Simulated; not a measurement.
## Molecular dynamics of AlNH3ClF2

- system: AlNH3ClF2
- method: UKS BHLYP-D4/6-31G

It belongs to a series of runs on one base structure; here: dynamics from the start.

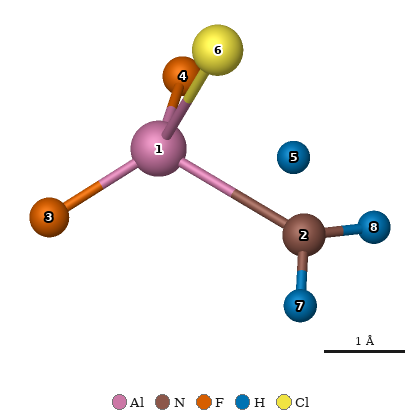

The structure as given in the input (ball-and-stick view, seen at an oblique angle; atoms are numbered from 1 in the order of the input). Sticks mark near contacts. Bond lengths as drawn: Al–Cl 2.60 Å, Al–F 1.64 Å, Al–N 2.24 Å and H–N 1.01 Å.

## The input
```yaml
crystal:
  periodic: [false, false, false]
  atoms:
    - { symbol: Al, position_ang: [-1.0863, -0.2177, -0.4044] }
    - { symbol: "N", position_ang: [1.0353, 0.4486, -0.1592] }
    - { symbol: F, position_ang: [-1.2652, -1.4176, -1.5068] }
    - { symbol: F, position_ang: [-2.1299, 1.0437, -0.2788] }
    - { symbol: H, position_ang: [0.7637, -0.1633, 0.9959] }
    - { symbol: Cl, position_ang: [-0.3913, -1.0825, 1.9482] }
    - { symbol: H, position_ang: [1.8054, -0.0278, -0.6087] }
    - { symbol: H, position_ang: [1.2682, 1.4166, 0.0139] }
magnetization:
  spin_polarized: true
basis:
  gaussian: { orbitals: "6-31G" }
hamiltonian:
  xc: bhlyp
  dispersion: d4
md:
  timestep: 0.5
  n_steps: 150
  ensemble: nve
  temperature: 300.0
  initial_velocities: maxwell_boltzmann
  seed: 808040
```

Command:
```bash
dft run input.yaml --threads 1 --pin off --max-ram 2048MiB --backend cpu --events-out ev --progress --plain --runs-dir out
```

## The program's output
```
Error: YAML parse error: error: line 17 column 7: hamiltonian.xc: unknown variant `bhlyp`, expected one of `lda`, `lda-pw`, `pw92`, `pbe`, `pbesol`, `rpbe`, `revpbe`, `blyp`, `pbe0`, `revpbe0`, `b3lyp`, `b3lyp5`, `hse06`, `wpbeh`, `hiss`, `lc_wpbe`, `cam_b3lyp`, `hf`, `r2scan`, `r2scanh`, `r2scan0`, `r2scan50`
  --> <input>:17:7
   |
15 |   gaussian: { orbitals: "6-31G" }
16 | hamiltonian:
17 |   xc: bhlyp
   |       ^ hamiltonian.xc: unknown variant `bhlyp`, expected one of `lda`, `lda-pw`, `pw92`, `pbe`, `pbesol`, `rpbe`, `revpbe`, `blyp`, `pbe0`, `revpbe0`, `b3lyp`, `b3lyp5`, `hse06`, `wpbeh`, `hiss`, `lc_wpbe`, `cam_b3lyp`, `hf`, `r2scan`, `r2scanh`, `r2scan0`, `r2scan50`
18 |   dispersion: d4
19 | md:
   |
```

## What the run reported

```json
{"quantity": "outcome", "value": "refused by the program"}
{"quantity": "hardware", "value": "1 CPU thread, shared host"}
```

## Diagnosis

The program refused the input: “YAML parse error: error: line 17 column 7: hamiltonian.xc: unknown variant `bhlyp`, expected one of `lda`, `lda-pw`, `pw92`, `pbe`, `pbesol`, `rpbe`, `revpbe`, `blyp`, `pbe0`, `revpbe0`, `b3lyp`, `b3lyp5`, `hse06`, `wpbeh`, `hiss`, `lc_wpbe`, `cam_b3lyp`, `hf`, `r2scan`, `r2scanh`, `r2scan0`, `r2scan50` --> …”

Time and hardware: the BHLYP-D4/6-31G dynamics run behind this (8 atoms in its input) lasted 0.01 s of wall time on one thread (processor not recorded). The program was a development build.
